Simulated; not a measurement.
# Y2Ge: one candidate structure, part 3 of 3

Where does Y2Ge go from the start given, cubic Laves (C15) type (Fd-3m, No. 227)?

DFT r2SCAN, scalar-relativistic, plane waves, PAW. Earlier steps stand in the parts before.

## Step 4: Full relaxation

Input file input.yaml:

```yaml
crystal:
  lattice:
    - [0.0, 4.318343797, 4.318343797]
    - [4.318343797, 0.0, 4.318343797]
    - [4.318343797, 4.318343797, 0.0]
  atoms:
    - { symbol: "Y", position: [0.125, 0.125, 0.125] }
    - { symbol: "Y", position: [0.625, 0.125, 0.125] }
    - { symbol: "Y", position: [0.125, 0.125, 0.625] }
    - { symbol: "Y", position: [0.125, 0.625, 0.125] }
    - { symbol: Ge, position: [0.5, 0.5, 0.5] }
    - { symbol: Ge, position: [0.75, 0.75, 0.75] }
basis:
  ecutwfc: 500
kpoints:
  mp_grid: { grid: [8, 8, 8] }
hamiltonian:
  xc: r2scan
scf:
  occupations: { method: gaussian, width: 0.1 }
output:
  forces: true
  stress: true
  eigenvalues: true
  write_density: true
  write_potential: true
  elf: true
  volumetric_format: npy
relax:
  adjacent_minimum: "off"
  f_tol: 0.01
  max_steps: 80
  cell: { stress_tol: 0.05 }
```

Started as:

```bash
> dft run input.yaml --threads 1 --pin off --max-ram 2560MiB --backend cpu --events-out ev --progress --plain --runs-dir out
```

The log of the run:

```text
Warning: RAYON_NUM_THREADS=1 ignored (pool sized by the plan → 1); use --threads N
Engine: dft, x86_64-unknown-linux-gnu
Pseudopotentials: kind: paw
Pseudopotential: Y, paw, valence charge 11, recommended cutoff 500 eV (meta_gga), Y.paw
Pseudopotential: Ge, paw, valence charge 14, recommended cutoff 500 eV (meta_gga), Ge.paw
Functional definition: r2SCAN
  parameter k0 = 0.174
  parameter k1 = 0.065
  parameter a1 = 4.9479
  exchange = r2scan_x(k0 = k0, k1 = k1, a1 = a1)
  correlation = r2scan_c
Crystal: 6 atoms, lattice volume = 161.058 Å³
Basis set: ecut = 500 eV, 4015 PW (Γ), exchange–correlation on 180×180×180 points (64 copies of the dense FFT grid, shifted against one another)
Bands: 44, of which v1, the nominal top of the filled ones, is band 36 counted from 1 (35 counted from 0)
Symmetry: 48 space group operations
Space group: Fd-3m (ITA 227), of the structure as read, at distance tolerance 5.4e-5 Å
k-points: 29 of 512
Non-local potential: Y, projectors of the file, l = 0: 3, l = 1: 2, l = 2: 2, l = 3: 1
Non-local potential: Ge, projectors of the file, l = 0: 2, l = 1: 2, l = 2: 3, l = 3: 1
PAW form: soft (Blöchl's): semilocal exchange-correlation on the pseudo side does not see the compensation charge
PAW frozen core: Y, regenerated for the run's functional (the file was generated under x = pbe(κ = 0.804, μ = 0.2195149727645171), c = pbe(β = 0.06672455060314922))
PAW frozen core: Ge, regenerated for the run's functional (the file was generated under x = pbe(κ = 0.804, μ = 0.2195149727645171), c = pbe(β = 0.06672455060314922))
PAW one-centre angular grid: Y, 590 points (default); XC on 160 Gauss nodes
PAW one-centre angular grid: Ge, 590 points (default); XC on 160 Gauss nodes
Initial density: superposition of atomic densities (neutral atoms: chi_scale 0, normalization atom), corrected by the library's trained network
Initial wavefunctions: pseudopotential atomic-orbital guess
Functional: x = r2scan, c = r2scan; τ floored in thin density (d = 2e-4 eV/Å³)
SCF iter   1: F=—  HF=-24042.307747 eV  |F-HF|=—  |Δ(HF+E_count)|=         —  Δρ=7.42e-3  dr2=2.61e-1  dr2_τ=1.81e-2  ethr=1.77e-3  ⟨swp⟩=6.5  Hψ=4546  notcnv=0
preconditioner: auto → Kerker (q_TF=auto, 2.386 Å⁻¹)  [metal: Δε(μ)=0.052 eV  Ē_g=4.352 eV  σ=0.100 eV  W_gap=0.28  n_scr=26 (ndim 8)  ℏωp=13.1 eV  f_vac=0.000  D(μ)=5.27/eV (n_scr^D=50)]
SCF iter   2: F=—  HF=-24042.464359 eV  |F-HF|=—  |Δ(HF+E_count)|=   1.57e-1  Δρ=4.44e-3  dr2=9.40e-2  dr2_τ=7.77e-4  ethr=3.63e-4  ⟨swp⟩=3.0  Hψ=2625  notcnv=0  defer=47
SCF iter   3: F=—  HF=-24042.457026 eV  |F-HF|=—  |Δ(HF+E_count)|=   7.33e-3  Δρ=1.45e-3  dr2=3.86e-3  dr2_τ=3.20e-4  ethr=1.31e-4  ⟨swp⟩=2.0  Hψ=1454  notcnv=0  defer=47
SCF iter   4: F=—  HF=-24042.457053 eV  |F-HF|=—  |Δ(HF+E_count)|=   2.68e-5  Δρ=5.46e-4  dr2=5.34e-4  dr2_τ=2.31e-5  ethr=5.36e-6  ⟨swp⟩=2.0  Hψ=2158  notcnv=0  defer=47
SCF iter   5: F=—  HF=-24042.457358 eV  |F-HF|=—  |Δ(HF+E_count)|=   3.05e-4  Δρ=2.77e-4  dr2=2.05e-4  dr2_τ=2.00e-6  ethr=7.42e-7  ⟨swp⟩=3.0  Hψ=2258  notcnv=0  defer=47
SCF iter   6: F=—  HF=-24042.457423 eV  |F-HF|=—  |Δ(HF+E_count)|=   6.51e-5  Δρ=5.23e-5  dr2=6.69e-6  dr2_τ=8.57e-8  ethr=2.84e-7  ⟨swp⟩=2.0  Hψ=1531  notcnv=0  defer=47
SCF iter   7: F=—  HF=-24042.457306 eV  |F-HF|=—  |Δ(HF+E_count)|=   1.17e-4  Δρ=1.17e-5  dr2=2.86e-7  dr2_τ=6.06e-9  ethr=9.29e-9  ⟨swp⟩=2.0  Hψ=2205  notcnv=0  defer=47
SCF iter   8: F=-24042.457307 eV  HF=-24042.457307 eV  |F-HF|=1.15e-8  |Δ(HF+E_count)|=   4.20e-7  Δρ=2.89e-6  dr2=1.42e-8  dr2_τ=1.63e-10  ethr=1.39e-10  ⟨swp⟩=15.0  Hψ=8377  notcnv=0
SCF 1 converged in 8 iterations: F = -24042.457307 eV  dr2 = 1.42e-8
relax step   1: F+E_penalty+E_count = -24042.45730688 eV  Δ(F+E_penalty+E_count) = +0.000e0 eV  max|allowed force component| = 7.710e-18 eV/Å  Δτ_max = 0.0000 Å  P = -0.197 GPa  Ω = 161.058 Å³  (8 SCF iters, dr2 threshold 1.00e-7 eV, accepted)
Crystal: 6 atoms, lattice volume = 160.276 Å³
Initial density: handed on by an earlier stage of this run
Initial wavefunctions: those handed on with the density
iter 1 solved again at ethr=2.23e-6 eV; its pass at ethr=3.10e-3 eV (dr2=1.61e-3 eV) is discarded
SCF iter   1: F=—  HF=-24042.456816 eV  |F-HF|=—  |Δ(HF+E_count)|=         —  Δρ=4.65e-4  dr2=1.68e-3  dr2_τ=7.91e-4  ethr=2.23e-6  ⟨swp⟩=1.8  Hψ=4953  notcnv=0
preconditioner: auto → Kerker (q_TF=auto, 2.388 Å⁻¹)  [metal: Δε(μ)=0.065 eV  Ē_g=4.267 eV  σ=0.100 eV  W_gap=0.35  n_scr=26 (ndim 8)  ℏωp=13.1 eV  f_vac=0.000  D(μ)=5.18/eV (n_scr^D=50)]
SCF iter   2: F=—  HF=-24042.458148 eV  |F-HF|=—  |Δ(HF+E_count)|=   1.33e-3  Δρ=1.98e-4  dr2=2.87e-4  dr2_τ=7.41e-6  ethr=2.23e-6  ⟨swp⟩=2.0  Hψ=1513  notcnv=0
SCF iter   3: F=—  HF=-24042.458111 eV  |F-HF|=—  |Δ(HF+E_count)|=   3.72e-5  Δρ=6.52e-5  dr2=1.86e-5  dr2_τ=1.89e-7  ethr=3.98e-7  ⟨swp⟩=2.0  Hψ=1502  notcnv=0
SCF iter   4: F=—  HF=-24042.457985 eV  |F-HF|=—  |Δ(HF+E_count)|=   1.26e-4  Δρ=3.06e-5  dr2=2.16e-6  dr2_τ=3.49e-8  ethr=2.58e-8  ⟨swp⟩=2.1  Hψ=2194  notcnv=0
SCF iter   5: F=—  HF=-24042.457986 eV  |F-HF|=—  |Δ(HF+E_count)|=   1.08e-6  Δρ=1.16e-5  dr2=3.60e-7  dr2_τ=1.61e-8  ethr=3.01e-9  ⟨swp⟩=2.0  Hψ=2201  notcnv=0
SCF iter   6: F=-24042.457987 eV  HF=-24042.457987 eV  |F-HF|=2.74e-8  |Δ(HF+E_count)|=   2.04e-7  Δρ=4.43e-6  dr2=4.13e-8  dr2_τ=1.99e-9  ethr=1.35e-10  ⟨swp⟩=8.6  Hψ=7442  notcnv=0
SCF 2 converged in 6 iterations: F = -24042.457987 eV  dr2 = 4.13e-8
relax step   2: F+E_penalty+E_count = -24042.45798669 eV  Δ(F+E_penalty+E_count) = -6.798e-4 eV  max|allowed force component| = 5.860e-17 eV/Å  Δτ_max = 0.0000 Å  P = -0.007 GPa  Ω = 160.276 Å³  energy of the carried Pulay correction = +1.786e-4 eV  (6 SCF iters, dr2 threshold 9.71e-8 eV, accepted)
Initial wavefunctions: pseudopotential atomic-orbital guess (no wavefunctions were taken with the density)
iter 1 solved again at ethr=5.11e-8 eV; its pass at ethr=3.10e-3 eV (dr2=3.68e-5 eV) is discarded
SCF iter   1: F=—  HF=-24042.457931 eV  |F-HF|=—  |Δ(HF+E_count)|=         —  Δρ=8.25e-6  dr2=4.44e-8  dr2_τ=7.77e-8  ethr=5.11e-8  ⟨swp⟩=3.7  Hψ=8167  notcnv=0
preconditioner: auto → Kerker (q_TF=auto, 2.388 Å⁻¹)  [metal: Δε(μ)=0.068 eV  Ē_g=4.272 eV  σ=0.100 eV  W_gap=0.36  n_scr=26 (ndim 8)  ℏωp=13.1 eV  f_vac=0.000  D(μ)=5.15/eV (n_scr^D=26)]
SCF iter   2: F=—  HF=-24042.457806 eV  |F-HF|=—  |Δ(HF+E_count)|=   1.25e-4  Δρ=5.03e-6  dr2=1.99e-8  dr2_τ=4.56e-9  ethr=6.16e-11  ⟨swp⟩=2.2  Hψ=2341  notcnv=0
SCF iter   3: F=—  HF=-24042.457806 eV  |F-HF|=—  |Δ(HF+E_count)|=   2.55e-8  Δρ=2.04e-6  dr2=6.81e-9  dr2_τ=3.83e-10  ethr=2.76e-11  ⟨swp⟩=2.8  Hψ=1930  notcnv=0
SCF iter   4: F=—  HF=-24042.457806 eV  |F-HF|=—  |Δ(HF+E_count)|=   8.99e-9  Δρ=7.11e-7  dr2=6.94e-10  dr2_τ=7.99e-11  ethr=9.46e-12  ⟨swp⟩=2.0  Hψ=2201  notcnv=0
SCF iter   5: F=-24042.457806 eV  HF=-24042.457806 eV  |F-HF|=2.18e-11  |Δ(HF+E_count)|=  8.95e-10  Δρ=1.18e-7  dr2=3.11e-11  dr2_τ=4.74e-12  ethr=1.00e-12  ⟨swp⟩=6.0  Hψ=6381  notcnv=0
SCF 3 converged in 5 iterations: F = -24042.457806 eV  dr2 = 3.11e-11
relax step   3: F+E_penalty+E_count = -24042.45780639 eV  Δ(F+E_penalty+E_count) = +1.803e-4 eV  max|allowed force component| = 5.551e-17 eV/Å  Δτ_max = 0.0000 Å  P = -0.008 GPa  Ω = 160.276 Å³  stress off target by 8.25e-3 GPa  SCF on the basis re-selected at this cell (its energy is not comparable with the rows above)  (5 SCF iters)
basis re-selected at this cell: Δ(F+E_penalty+E_count) = +1.803e-4 eV, ΔP = -0.001 GPa vs the last step (what re-selecting the basis moved, of the pressure what is left beyond the Pulay correction that the steps carried, after the strain that the cell walked since its last selection, with what the two solves' SCF thresholds leave and, on support functions, any second-order correction that the steps lacked; it is no measure of the basis error at this ecutwfc). This SCF's stress stands 8.25e-3 GPa from its target on what of the cell is left free (relax.cell.stress_tol is 5.00e-2 GPa) and its largest allowed force component is 5.55e-17 eV/Å (relax.f_tol is 1.00e-2 eV/Å): within both
SCF converged after 5 iterations
Free energy (F): -24042.457806 eV
Harris-Foulkes:  -24042.457806 eV  (|F-HF|=2.18e-11)
Internal energy: -24042.432042 eV  (E = F + TS)
E sigma→0 (E₀):  -24042.444924 eV
Entropy (-TS):   -0.025765 eV (-4.294 meV/atom)
Fermi energy:    10.255167 eV
--- Per-component energies (eV) ---
  E_band       = -735.705327
  E_kinetic    = 1447.947329
  E_local      = -7081.824927  (includes V_loc(G=0)·N_el)
  E_nonlocal   = 1038.475957
  E_hartree    = 2836.660955
  E_xc         = -810.142185
  E_vxc        = -1025.626039  (∫ρ·V_xc dr)
  E_paw        = -15432.826875  (= ΣΔE_a)
  E_vpaw       = -845.060287  (= ΣTr[D̂ρ^β])
  E_aug_tail   = 0.000045  (compensation charges beyond the density's cutoff)
  E_vtau       = 57.060821  (kinetic-family band-sum trace: ∫τ·v_τ [+ j·A + Jᵃ·Aᵃ] dr)
  E_ewald      = -6037.934996
  E_core_change = -2.787345  (= ΣΔE_core)
  E_smearing   = -0.025765  (= −TS)
  E_closure    = 0.000000  (closes the sum)
  Σ components = -24042.457806   (vs F -24042.457806, Δ=0.00e0)
--- Forces (eV/Å), atoms counted from 1 ---
  atom   1  Y     -0.00000000     0.00000000     0.00000000
  atom   2  Y     -0.00000000     0.00000000    -0.00000000
  atom   3  Y     -0.00000000     0.00000000    -0.00000000
  atom   4  Y     -0.00000000     0.00000000     0.00000000
  atom   5  Ge    -0.00000000     0.00000000     0.00000000
  atom   6  Ge     0.00000000    -0.00000000    -0.00000000
  max |Σ_I F_I| component: 9.25e-18 eV/Å
--- Stress (GPa, compression-positive) ---
       -0.008251      -0.000000      -0.000000
       -0.000000      -0.008251      -0.000000
       -0.000000      -0.000000      -0.008251
  P = ⅓ Tr σ = -0.0083 GPa (-0.083 kbar)
--- Band table (eV; the first three rows and the last of 29) ---
  k-point 0: bands = ["-34.1861", "-33.8812", "-33.8812", "-33.8812", "-14.7986", "-14.4433", "-14.4433", "-14.4358", "-14.4358", "-14.4358", "-14.4340", "-14.4340", "-14.4332", "-14.4332", "-14.4332", "-13.9077", "-13.9077", "-13.9077", "-13.6283", "-13.6283", "-12.9661", "-12.9661", "-12.9661", "-12.7082", "-12.7082", "-12.7082", "1.1547", "3.6355", "6.5291", "7.4412", "7.4412", "7.4412", "8.9833", "8.9833", "8.9833", "9.9877", "9.9877", "9.9877", "10.5759", "10.5759", "11.8637", "14.3724", "14.3724", "14.5962"]
  k-point 1: bands = ["-34.1778", "-33.8902", "-33.8813", "-33.8813", "-14.7538", "-14.4427", "-14.4427", "-14.4367", "-14.4365", "-14.4365", "-14.4345", "-14.4345", "-14.4321", "-14.4321", "-14.4317", "-13.8971", "-13.8873", "-13.8873", "-13.6194", "-13.6194", "-12.9921", "-12.9921", "-12.9661", "-12.7811", "-12.7174", "-12.7174", "1.2333", "3.5008", "6.6501", "7.5152", "7.5152", "7.7126", "8.6953", "8.9951", "8.9951", "9.9475", "10.0116", "10.0116", "10.6841", "10.6841", "12.3354", "13.5497", "13.5497", "14.0070"]
  k-point 2: bands = ["-34.1552", "-33.9143", "-33.8813", "-33.8813", "-14.6381", "-14.4412", "-14.4412", "-14.4376", "-14.4376", "-14.4366", "-14.4348", "-14.4348", "-14.4308", "-14.4308", "-14.4301", "-13.8552", "-13.8395", "-13.8395", "-13.5830", "-13.5830", "-13.0731", "-13.0731", "-12.9809", "-12.9659", "-12.7346", "-12.7346", "1.4498", "3.1951", "6.8676", "7.7157", "7.7157", "8.0084", "8.6321", "9.0022", "9.0022", "10.0704", "10.0704", "10.1523", "11.0151", "11.0151", "12.6661", "12.6661", "12.8167", "13.1022"]
  k-point 28: bands = ["-34.0364", "-34.0364", "-33.8817", "-33.8817", "-14.4380", "-14.4380", "-14.4380", "-14.4380", "-14.4360", "-14.4360", "-14.4330", "-14.4330", "-14.4300", "-14.4300", "-14.0503", "-14.0503", "-13.6721", "-13.6721", "-13.4167", "-13.4167", "-13.3997", "-13.3997", "-13.1149", "-13.1149", "-12.8759", "-12.8759", "2.3408", "2.3408", "7.0954", "7.0954", "8.7827", "8.7827", "9.2849", "9.2849", "9.9436", "9.9436", "10.3866", "10.3866", "11.3857", "11.3857", "12.1861", "12.1861", "12.4395", "12.4395"]
--- Relaxed structure (2 steps of the walk, 2 accepted, 1 SCFs on fresh bases) ---
  F+E_penalty+E_count = -24042.45780639 eV   max|allowed force component| = 5.551e-17 eV/Å   (the final SCF, on the basis selected at the relaxed cell)
  cell:  # Å, volume = 160.2759 Å³
    - [3.1846075205597443e-35, 4.311344665088571, 4.311344665088571]
    - [4.311344665088571, -4.776911280839616e-36, 4.311344665088571]
    - [4.311344665088571, 4.311344665088571, -3.662298648643705e-35]
  atoms:
    - { symbol: Y, position: [0.12500000000000003, 0.12500000000000003, 0.12500000000000003] }
    - { symbol: Y, position: [0.625, 0.12500000000000006, 0.12500000000000006] }
    - { symbol: Y, position: [0.12500000000000003, 0.12500000000000003, 0.6250000000000001] }
    - { symbol: Y, position: [0.12500000000000006, 0.625, 0.12500000000000006] }
    - { symbol: Ge, position: [0.5000000000000001, 0.5000000000000001, 0.5000000000000001] }
    - { symbol: Ge, position: [0.75, 0.75, 0.75] }
```

Run time: 70 s. Hardware: 1 thread of Intel Xeon Platinum 8488C (Sapphire Rapids), shared host; peak memory 0.95 GiB.

Relaxation path:

```
step  E - E(step 1) (eV/cell)  largest force component (eV/Å)  pressure (GPa)  volume (Å³)
   1                   0.0000                          0.0000           -0.20       161.06
   2                  -0.0007                          0.0000           -0.01       160.28
   3                  -0.0005                          0.0000           -0.01       160.28
```

Step 1 is the start. Step 3 repeats the geometry before it on a plane-wave basis chosen anew for that cell, so its energy need not be comparable with the rows above.

Lengths and angles in the start's conventional setting:

|  | before | after | change |
| --- | --- | --- | --- |
| a (Å) | 8.637 | 8.623 | -0.2 % |
| b (Å) | 8.637 | 8.623 | -0.2 % |
| c (Å) | 8.637 | 8.623 | -0.2 % |
| volume (Å³/atom) | 26.84 | 26.71 | -0.5 % |
| shortest distance (Å) | 3.054 | 3.049 | -0.2 % |
| space group (0.01 Å) | Fd-3m | Fd-3m | same |

Forces and stress were held to the start's 48 operations: a distortion of lower symmetry was not tested.

The maps below are laid out on this run's own conventional cell (a, b, c = 8.623, 8.623, 8.623 Å).

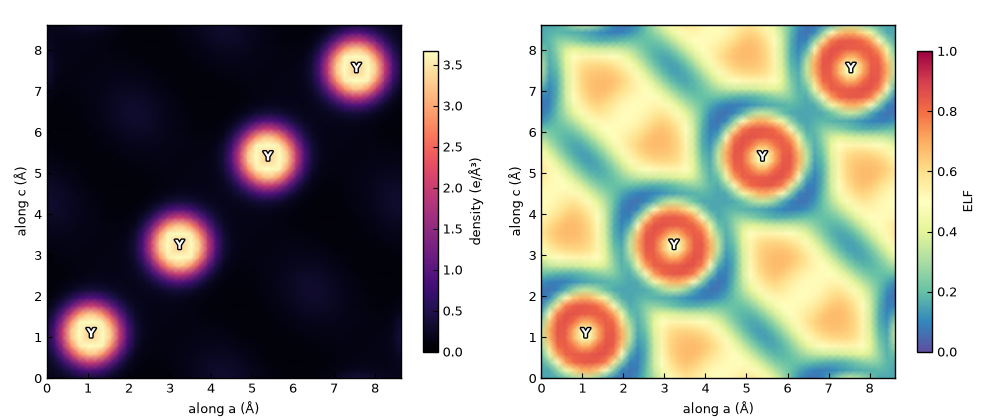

Density (left) and ELF (right) in a lattice plane of the grid's cell (edges 8.62 and 8.62 Å, at 0.125 of the third edge), which holds Y. Only atoms in the plane are labelled. Both are smooth fields of the valence electrons: close to the nuclei they are not physical.

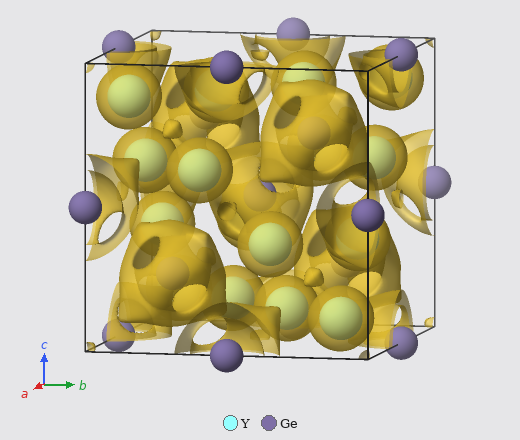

Surface of ELF = 0.53, drawn in one cell.

Maxima of ELF outside the ion cores: 0.70 beside Ge, off the lines to its neighbours, 1.4 Å from Ge; 0.59 between the atoms, 1.9 Å from Y.

## Step 5: Changing settings: occupations.method methfessel_paxton, occupations.width 0.01

Input file input.yaml:

```yaml
crystal:
  lattice:
    - [0.0, 4.3113446651, 4.3113446651]
    - [4.3113446651, 0.0, 4.3113446651]
    - [4.3113446651, 4.3113446651, 0.0]
  atoms:
    - { symbol: "Y", position: [0.125, 0.125, 0.125] }
    - { symbol: "Y", position: [0.625, 0.125, 0.125] }
    - { symbol: "Y", position: [0.125, 0.125, 0.625] }
    - { symbol: "Y", position: [0.125, 0.625, 0.125] }
    - { symbol: Ge, position: [0.5, 0.5, 0.5] }
    - { symbol: Ge, position: [0.75, 0.75, 0.75] }
basis:
  ecutwfc: 500
kpoints:
  mp_grid: { grid: [8, 8, 8] }
hamiltonian:
  xc: r2scan
scf:
  occupations: { method: methfessel_paxton, width: 0.01 }
output:
  forces: true
  eigenvalues: true
  stress: true
```

Started as:

```bash
> dft run input.yaml --threads 1 --pin off --max-ram 2560MiB --backend cpu --events-out ev --progress --plain --runs-dir out
```

The log of the run, cut to the lines that bear on the results:

```text
Warning: RAYON_NUM_THREADS=1 ignored (pool sized by the plan → 1); use --threads N
[...]
Pseudopotentials: kind: paw
Pseudopotential: Y, paw, valence charge 11, recommended cutoff 500 eV (meta_gga), Y.paw
Pseudopotential: Ge, paw, valence charge 14, recommended cutoff 500 eV (meta_gga), Ge.paw
Functional definition: r2SCAN
[...]
Crystal: 6 atoms, lattice volume = 160.276 Å³
[...]
  atom   3  Y      0.00000000     0.00000000     0.00000000
  atom   4  Y      0.00000000    -0.00000000    -0.00000000
  atom   5  Ge     0.00000000    -0.00000000     0.00000000
  atom   6  Ge     0.00000000    -0.00000000    -0.00000000
[...]
--- Stress (GPa, compression-positive) ---
       -0.062515       0.000000      -0.000000
        0.000000      -0.062515       0.000000
       -0.000000      -0.000000      -0.062515
  P = ⅓ Tr σ = -0.0625 GPa (-0.625 kbar)
--- Band table (eV; the first three rows and the last of 29) ---
[...]
```

Run time: 26 s. Hardware: 1 thread of Intel Xeon Platinum 8488C (Sapphire Rapids), shared host; peak memory 0.94 GiB.

```tsv
run	ending	energy change	pressure (GPa)	gap (eV)	force (eV/Å)	cycles	time
step 4	converged	0	0.0	0.00	0.00	-	70 s
variant	converged	-0.3 meV/atom (σ→0)	-0.1	0.00	0.00	8	26 s
```

Changing the smearing hardly moves the energy: -0.3 meV/atom.

## Step 6: Results

The summary covers parts 1 to 3. Changes of volume or cell count from the first structure of part 1.

| quantity | value |
| --- | --- |
| cell (conventional) | a = 8.623 Å, b = 8.623 Å, c = 8.623 Å, α = 90.00°, β = 90.00°, γ = 90.00° |
| space group | Fd-3m (No. 227) |
| volume | 26.71 Å³/atom |
| gap on the mesh | none (metal) |

The space group stayed Fd-3m, and from the first guess the volume went from 23.93 to 26.71 Å³/atom.
